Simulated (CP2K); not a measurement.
# CH6O2Si (SMILES C[SiH](O)O): AM1

What is the energy change on altering one bond length of CH6O2Si at AM1? 

The results are computed with CP2K 2026.2.

2 further runs of the same task are left out: 2 set aside as unsound or not needed.

## Step 1: The structure to begin with

CH6O2Si: 10 atoms, total charge 0, spin state singlet. As SMILES, `C[SiH](O)O`. The shape is that of a PBE0-D4/def2-TZVP optimisation. This is one conformer, not always the lowest.

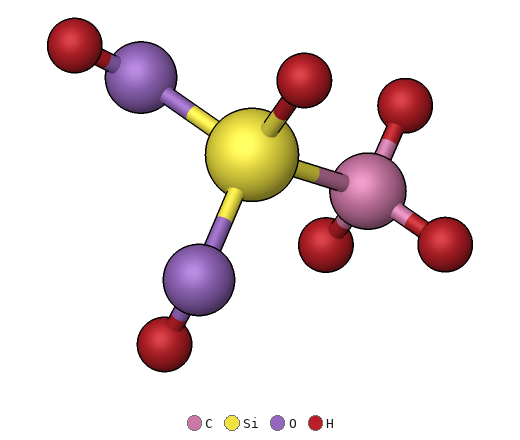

Viewed from a chosen angle; carbon pink, silicon yellow, oxygen purple, hydrogen red.

## Step 2: A single-point energy at AM1

The input, calc.inp:

```
&GLOBAL
  PROJECT_NAME calc
  RUN_TYPE ENERGY
  PRINT_LEVEL MEDIUM
&END GLOBAL
&FORCE_EVAL
  METHOD QS
  &DFT
    &QS
      METHOD AM1
      EPS_DEFAULT 1.0E-10
      &SE
        &COULOMB
          CUTOFF [angstrom] 50
          RC_RANGE [angstrom] 0
        &END COULOMB
        &EXCHANGE
          CUTOFF [angstrom] 50
          RC_RANGE [angstrom] 0
        &END EXCHANGE
      &END SE
    &END QS
    &POISSON
      PERIODIC NONE
      POISSON_SOLVER ANALYTIC
    &END POISSON
    &SCF
      SCF_GUESS ATOMIC
      EPS_SCF 1.0E-06
      MAX_SCF 150
      ADDED_MOS 4
      &DIAGONALIZATION
        ALGORITHM STANDARD
      &END DIAGONALIZATION
      &MIXING
        METHOD DIRECT_P_MIXING
        ALPHA 0.4
      &END MIXING
    &END SCF
    &PRINT
      &MOMENTS
        PERIODIC F
        REFERENCE COM
        MAX_MOMENT 1
      &END MOMENTS
      &MO ON
        ENERGIES T
        OCCUPATION_NUMBERS T
        NDIGITS 6
        &EACH
          QS_SCF 0
        &END EACH
        ADD_LAST NUMERIC
      &END MO
      &HIRSHFELD OFF
      &END HIRSHFELD
    &END PRINT
  &END DFT
  &SUBSYS
    &CELL
      ABC 11.4 10.7 11.3
      PERIODIC NONE
    &END CELL
    &COORD
      UNIT bohr
      C     -2.4434159     0.6572467    -0.2766559
      Si     0.9779333     0.3401507     0.3907954
      O      1.2290779    -2.1845234     2.1935941
      O      2.6928597     0.1105490    -2.1951059
      H     -3.1768186    -1.0389714    -1.2011099
      H     -3.5024184     0.9242650     1.4754982
      H     -2.8051095     2.2748523    -1.5068676
      H      2.0571559     2.5887358     1.6718407
      H      2.8752183    -2.5830666     2.8342112
      H      2.2527425    -1.1859921    -3.3805311
    &END COORD
    &TOPOLOGY
      &CENTER_COORDINATES
      &END CENTER_COORDINATES
    &END TOPOLOGY
  &END SUBSYS
&END FORCE_EVAL
```

The run is started by

```bash
$ OMP_NUM_THREADS=1 cp2k.psmp calc.inp > calc.out
```

Output:

```text
CP2K| version string:                                       CP2K version 2026.2
 CP2K| Input file name                                                  calc.inp

 GLOBAL| Basis set file name                                           BASIS_SET
 GLOBAL| Potential file name                                           POTENTIAL
 GLOBAL| Coordinate file name                                      __STD_INPUT__
 GLOBAL| Method name                                                        CP2K
 GLOBAL| Project name                                                       calc
 GLOBAL| Run type                                                         ENERGY
 GLOBAL| FFT library                                                       FFTW3
 GLOBAL| Diagonalization library                                       ScaLAPACK
 GLOBAL| Global print level                                               MEDIUM
 GLOBAL| Total number of message passing processes                             1
 GLOBAL| Number of threads for this process                                    1
 GLOBAL| CPU model name                                                  UNKNOWN

 CELL| Volume [angstrom^3]:                                          1378.374000
 CELL| Vector a [angstrom]:      11.400     0.000     0.000   |a| =    11.400000
 CELL| Vector b [angstrom]:       0.000    10.700     0.000   |b| =    10.700000
 CELL| Vector c [angstrom]:       0.000     0.000    11.300   |c| =    11.300000
 CELL| Angle (b,c), alpha [degree]:                                    90.000000
 CELL| Angle (a,c), beta  [degree]:                                    90.000000
 CELL| Angle (a,b), gamma [degree]:                                    90.000000
 CELL| Numerically orthorhombic:                                             YES
 CELL| Periodicity                                                          NONE

 GENERATE|  Preliminary Number of Bonds generated:                             0
 GENERATE|  Achieved consistency in connectivity generation.

                                   2008 - 2015

 SEMIEMPIRICAL|                             Coulomb Integral cutoff/taper values
 SEMIEMPIRICAL| Cutoff [a.u.]                                             94.486
 SEMIEMPIRICAL| Taper  [a.u.]                                             94.486
 SEMIEMPIRICAL| Range  [a.u.]                                              0.000

 SEMIEMPIRICAL|                            Exchange Integral cutoff/taper values
 SEMIEMPIRICAL| Cutoff [a.u.]                                             94.486
 SEMIEMPIRICAL| Taper  [a.u.]                                             94.486
 SEMIEMPIRICAL| Range  [a.u.]                                              0.000

 ATOMIC KIND INFORMATION

  1. Atomic kind: C                                     Number of atoms:       1

     Orbital Basis Set                                             Carbon_STO-6G

       Number of orbital shell sets:                                           2
       Number of orbital shells:                                               2
       Number of primitive Cartesian functions:                               12
       Number of Cartesian basis functions:                                    4
       Number of spherical basis functions:                                    4
       Norm type:                                                              2

     AE Potential information for                                         Carbon
       Gaussian exponent of the core charge distribution:               3.373250
       Electronic configuration (s p d ...):                       2   2   0   0

  2. Atomic kind: Si                                    Number of atoms:       1

     Orbital Basis Set                                            Silicon_STO-6G

       Number of orbital shell sets:                                           2
       Number of orbital shells:                                               2
       Number of primitive Cartesian functions:                               12
       Number of Cartesian basis functions:                                    4
       Number of spherical basis functions:                                    4
       Norm type:                                                              2

     AE Potential information for                                        Silicon
       Gaussian exponent of the core charge distribution:               1.623245
       Electronic configuration (s p d ...):                       2   2   0   0

  3. Atomic kind: O                                     Number of atoms:       2

     Orbital Basis Set                                             Oxygen_STO-6G

       Number of orbital shell sets:                                           2
       Number of orbital shells:                                               2
       Number of primitive Cartesian functions:                               12
       Number of Cartesian basis functions:                                    4
       Number of spherical basis functions:                                    4
       Norm type:                                                              2

     AE Potential information for                                         Oxygen
       Gaussian exponent of the core charge distribution:               3.753049
       Electronic configuration (s p d ...):                       2   4   0   0

  4. Atomic kind: H                                     Number of atoms:       6

     Orbital Basis Set                                           Hydrogen_STO-6G

       Number of orbital shell sets:                                           1
       Number of orbital shells:                                               1
       Number of primitive Cartesian functions:                                6
       Number of Cartesian basis functions:                                    1
       Number of spherical basis functions:                                    1
       Norm type:                                                              2

     AE Potential information for                                       Hydrogen
       Gaussian exponent of the core charge distribution:              12.500000
       Electronic configuration (s p d ...):                       1   0   0   0

 MOLECULE KIND INFORMATION

 All atoms are their own molecule, skipping detailed information

 TOTAL NUMBERS AND MAXIMUM NUMBERS

  Total number of            - Atomic kinds:                                   4
                             - Atoms:                                         10
                             - Shell sets:                                    14
                             - Shells:                                        14
                             - Primitive Cartesian functions:                 84
                             - Cartesian basis functions:                     22
                             - Spherical basis functions:                     22

  Maximum angular momentum of the orbital basis functions:                     1

 MODULE QUICKSTEP: ATOMIC COORDINATES IN ANGSTROM

   Atom Kind Element         X             Y             Z       Z(eff)     Mass
      1    1 C     6      4.572950      5.696300      5.648150   4.0000  12.0107
      2    2 Si   14      6.383450      5.528500      6.001350   4.0000  28.0855
      3    3 O     8      6.516350      4.192500      6.955350   6.0000  15.9994
      4    3 O     8      7.290950      5.407000      4.632950   6.0000  15.9994
      5    4 H     1      4.184850      4.798700      5.158950   1.0000   1.0079
      6    4 H     1      4.012550      5.837600      6.575350   1.0000   1.0079
      7    4 H     1      4.381550      6.552300      4.997150   1.0000   1.0079
      8    4 H     1      6.954550      6.718400      6.679250   1.0000   1.0079
      9    4 H     1      7.387450      3.981600      7.294350   1.0000   1.0079
     10    4 H     1      7.058050      4.720900      4.005650   1.0000   1.0079

 SCF PARAMETERS         Density guess:                                    ATOMIC
                        --------------------------------------------------------
                        max_scf:                                             150
                        max_scf_history:                                       0
                        max_diis:                                              4
                        --------------------------------------------------------
                        eps_scf:                                        1.00E-06
                        eps_scf_history:                                0.00E+00
                        eps_diis:                                       1.00E-01
                        eps_eigval:                                     1.00E-05
                        --------------------------------------------------------
                        level_shift [a.u.]:                             0.000000
                        added MOs                                         4    0
                        --------------------------------------------------------
                        Mixing method:                           DIRECT_P_MIXING
                        --------------------------------------------------------
                        No outer SCF

 PW_GRID| Information for grid number                                          1
 PW_GRID| Cutoff [a.u.]                                                      1.0
 PW_GRID| spherical cutoff:                                                   NO
 PW_GRID|   Bounds   1             -4       4                Points:           9
 PW_GRID|   Bounds   2             -4       4                Points:           9
 PW_GRID|   Bounds   3             -4       4                Points:           9
 PW_GRID| Volume element (a.u.^3)   12.76         Volume (a.u.^3)      9301.7289
 PW_GRID| Grid span                                                    FULLSPACE

 POISSON| Solver                                                        ANALYTIC
 POISSON| Periodicity                                                       NONE

 Extrapolation method: initial_guess

 Number of electrons:                                                         26
 Number of occupied orbitals:                                                 13
 Number of molecular orbitals:                                                17

 Number of orbital functions:                                                 22
 Number of independent orbital functions:                                     22

 SCF WAVEFUNCTION OPTIMIZATION

  Step     Update method      Time    Convergence         Total energy    Change
  ------------------------------------------------------------------------------
     1 P_Mix/Diag. 0.40E+00    0.0     0.74840953       -28.3188963043 -2.83E+01
     2 P_Mix/Diag. 0.40E+00    0.0     0.48334459       -30.3645831067 -2.05E+00
     3 P_Mix/Diag. 0.40E+00    0.0     0.30737981       -31.8446540298 -1.48E+00
     4 P_Mix/Diag. 0.40E+00    0.0     0.19467451       -32.8284082695 -9.84E-01
     5 P_Mix/Diag. 0.40E+00    0.0     0.12339174       -33.4550708015 -6.27E-01
     6 P_Mix/Diag. 0.40E+00    0.0     0.07850244       -33.8450875974 -3.90E-01
     7 DIIS/Diag.  0.80E-02    0.0     0.05955284       -34.0846002968 -2.40E-01
     8 DIIS/Diag.  0.83E-03    0.0     0.00430064       -34.4537143334 -3.69E-01
     9 DIIS/Diag.  0.32E-02    0.0     0.00178834       -34.4536769168  3.74E-05
    10 DIIS/Diag.  0.36E-02    0.0     0.00482301       -34.4536608320  1.61E-05
    11 DIIS/Diag.  0.72E-03    0.0     0.00131731       -34.4537176356 -5.68E-05
    12 DIIS/Diag.  0.37E-04    0.0     0.00008790       -34.4537198373 -2.20E-06
    13 DIIS/Diag.  0.23E-04    0.0     0.00006084       -34.4537198631 -2.58E-08
    14 DIIS/Diag.  0.64E-05    0.0     0.00002185       -34.4537198693 -6.19E-09
    15 DIIS/Diag.  0.13E-05    0.0     0.00000507       -34.4537198696 -3.13E-10
    16 DIIS/Diag.  0.30E-06    0.0     0.00000089       -34.4537198696 -2.08E-11

  *** SCF run converged in    16 steps ***

  Core-core repulsion energy [eV]:                           1645.62359162037706
  Core Hamiltonian energy [eV]:                             -1550.89556249625934
  Two-electron integral energy [eV]:                        -2064.52285156512016
  Electronic energy [eV]:                                   -2583.15698827881943

  Total energy [eV]:                                         -937.53339665844248

  Atomic reference energy [eV]:                               931.22744731241323
  Heat of formation [kcal/mol]:                              -145.41865804113135

 MO| EIGENVALUES AND OCCUPATION NUMBERS
 MO|
 MO|  Index      Eigenvalue [a.u.]        Eigenvalue [eV]             Occupation
 MO|      1              -1.334542             -36.314723               2.000000
 MO|      2              -1.329230             -36.170190               2.000000
 MO|      3              -1.066076             -29.009409               2.000000
 MO|      4              -0.687952             -18.720128               2.000000
 MO|      5              -0.676717             -18.414404               2.000000
 MO|      6              -0.549231             -14.945345               2.000000
 MO|      7              -0.547241             -14.891198               2.000000
 MO|      8              -0.523465             -14.244218               2.000000
 MO|      9              -0.492225             -13.394122               2.000000
 MO|     10              -0.486350             -13.234249               2.000000
 MO|     11              -0.456330             -12.417359               2.000000
 MO|     12              -0.425665             -11.582928               2.000000
 MO|     13              -0.404861             -11.016838               2.000000
 MO|     14               0.058651               1.595968               0.000000
 MO|     15               0.065539               1.783417               0.000000
 MO|     16               0.069661               1.895575               0.000000
 MO|     17               0.082726               2.251079               0.000000
 MO| Sum:                                                              26.000000
 MO| E(Fermi):           -0.404861 a.u.        -11.016838 eV
 MO| Band gap:            0.463512 a.u.         12.612806 eV

 POPULATION ANALYSIS

  # Atom   Element   Kind        Atomic population                    Net charge
       1      C         1                 4.615481                     -0.615481
       2      Si        2                 2.537546                      1.462454
       3      O         3                 6.662187                     -0.662187
       4      O         3                 6.657882                     -0.657882
       5      H         4                 0.908087                      0.091913
       6      H         4                 0.900848                      0.099152
       7      H         4                 0.907788                      0.092212
       8      H         4                 1.288183                     -0.288183
       9      H         4                 0.758849                      0.241151
      10      H         4                 0.763149                      0.236851
 # Total charge                          26.000000                      0.000000

 SE_DIPOLE| Dipole type                                             non-periodic
 SE_DIPOLE| Moment [a.u.]           0.03151794       0.19791854       0.09927451
 SE_DIPOLE| Moment [Debye]          0.08011060       0.50305871       0.25233062
 SE_DIPOLE| Derivative [a.u.]       0.00000000       0.00000000       0.00000000

 ENERGY| Total FORCE_EVAL ( QS ) energy [hartree]            -34.453719869618233

 MEMORY| Estimated peak process memory [MiB]                                 138

 -------------------------------------------------------------------------------
 ----                             MULTIGRID INFO                            ----
 -------------------------------------------------------------------------------
 total grid count     :          1806              cutoff [a.u.]            1.00

 -------------------------------------------------------------------------------
 -                                                                             -
 -                                T I M I N G                                  -
 -                                                                             -
 -------------------------------------------------------------------------------
 SUBROUTINE                       CALLS  ASD         SELF TIME        TOTAL TIME
                                MAXIMUM       AVERAGE  MAXIMUM  AVERAGE  MAXIMUM
 CP2K                                 1  1.0    0.003    0.003    0.030    0.030
 qs_energies                          1  2.0    0.000    0.000    0.024    0.024
 scf_env_do_scf                       1  3.0    0.000    0.000    0.022    0.022
 scf_env_do_scf_inner_loop           16  4.0    0.001    0.001    0.022    0.022
 qs_scf_new_mos                      16  5.0    0.000    0.000    0.015    0.015
 calculate_dm_sparse                 16  6.0    0.000    0.000    0.009    0.009
 cp_dbcsr_plus_fm_fm_t               16  7.0    0.000    0.000    0.009    0.009
 dbcsr_multiply_generic              16  8.0    0.000    0.000    0.007    0.007
 qs_ks_update_qs_env                 16  5.0    0.000    0.000    0.005    0.005
 rebuild_ks_matrix                   16  6.0    0.000    0.000    0.005    0.005
 build_se_fock_matrix                16  7.0    0.000    0.000    0.004    0.004
 make_m2s                            32  9.0    0.000    0.000    0.004    0.004
 build_fock_matrix_coulomb           16  8.0    0.001    0.001    0.003    0.003
 qs_init_subsys                       1  2.0    0.001    0.001    0.003    0.003
 dbcsr_finalize                     285 10.2    0.001    0.001    0.002    0.002
 -------------------------------------------------------------------------------

 -------------------------------------------------------------------------------
```

Wall time 0.26 s (1 thread of Arm Neoverse V1, shared host).

(Continued in part 2 of 2.)
